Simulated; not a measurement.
# Plane spacings at the Ag(100) surface

A slab of four planes of Ag, cut to show its Ag(100) face. The atoms were relaxed with PBE. Deeper planes are drawn paler.

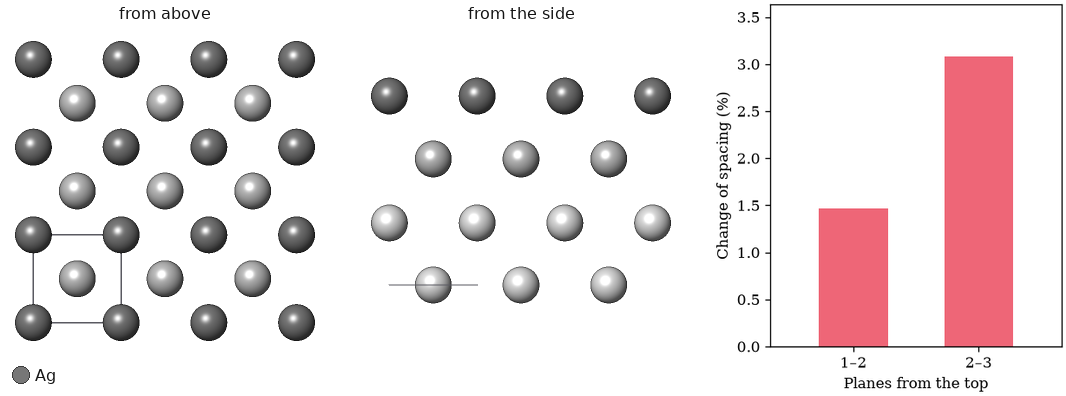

Before relaxing, all planes stood 2.045 Å apart, as in the crystal. The two lowest planes were held in place. The outermost spacing grows to 2.075 Å, by 1.5 %, and the one below it grows by 3.1 %. A surface atom has eight nearest neighbours, an atom inside the crystal twelve. The slab is thin and keeps the crystal's measured lattice constant in the plane, not the one that PBE would give, so the percentages describe this slab better than a thick crystal.

The run (relaxation of atoms, PBE, Ag, 4 atoms, k-mesh 12×12×1, cutoff 420 eV) took 12 s on 4 threads of Intel Xeon Platinum 8488C (Sapphire Rapids), shared host.
